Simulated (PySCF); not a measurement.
**Polarizability calculation of SiNH₂Cl**

System: SiNH₂Cl, SMILES N[Si]Cl.
Method: HF/def2-TZVP, RHF (PySCF 2.14.0).

The geometry comes from this level: PBE0-D4/def2-TZVP.

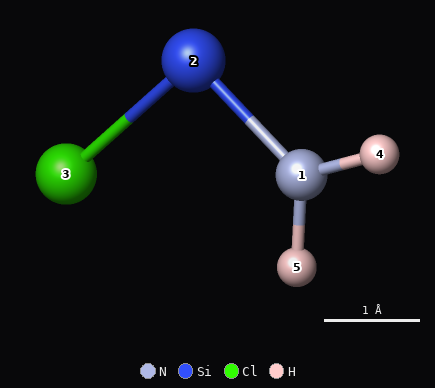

*The input geometry (ball-and-stick view, seen at a tilt; atoms are numbered from 1 in the order of the input).*

Bond lengths as drawn: Cl–Si 2.10 Å, H–N 1.01 Å and N–Si 1.70 Å.

**Input file (calc.py)**
```python
# N[Si]Cl
import numpy
from pyscf import gto, scf
from pyscf.prop.polarizability import rhf

mol = gto.M(
    atom='start.xyz',
    max_memory=1860,
    basis='def2-tzvp',
    verbose=3,
    charge=0,
)

myscf = scf.RHF(mol)
myscf.conv_tol = 1e-08
myscf.kernel()

e_final = myscf.e_tot
print('E = %.10f Eh' % e_final)
pol = rhf.Polarizability(myscf)
alpha = pol.polarizability()
print('isotropic polarizability %.4f bohr^3' % (numpy.trace(alpha) / 3))
alpha_w = pol.polarizability_with_freq(freq=0.0774)
beta = pol.hyper_polarizability()
```

**File start.xyz**
```
5
ClH2NSi
N     -0.148200     0.583400    -0.233900
Si    -0.116200    -0.341800     1.192600
Cl     0.649000    -2.124500     0.377300
H     -0.473300     1.538600    -0.227400
H      0.138600     0.270600    -1.150000
```

Machine: 1 thread of Arm Neoverse V1, 24 GiB of memory available, shared host.

Launched with:
```bash
OMP_NUM_THREADS=1 python calc.py
```

**Log**
```
converged SCF energy = -804.15111272409
E = -804.1511127241 Eh
isotropic polarizability 45.2813 bohr^3
```

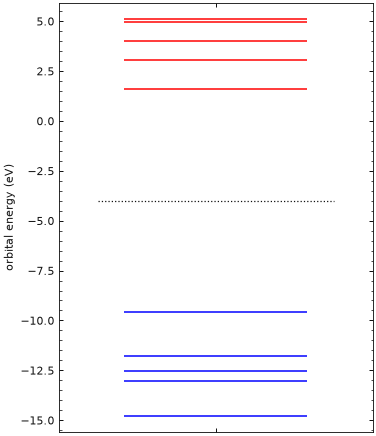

*Orbital energies near the frontier; the dotted line parts filled from empty levels, and levels within 0.02 eV of each other stand side by side.*

Highest filled −9.60 eV, lowest empty 1.58 eV, 11.18 eV apart.

**Summary**

```tsv
quantity	value
outcome	converged
total energy	−804.151113 hartree
basis functions	117
HOMO	−9.60 eV
LUMO	1.58 eV
dipole moment	2.75 D
wall time	3.3 min
peak memory	0.29 GiB
```
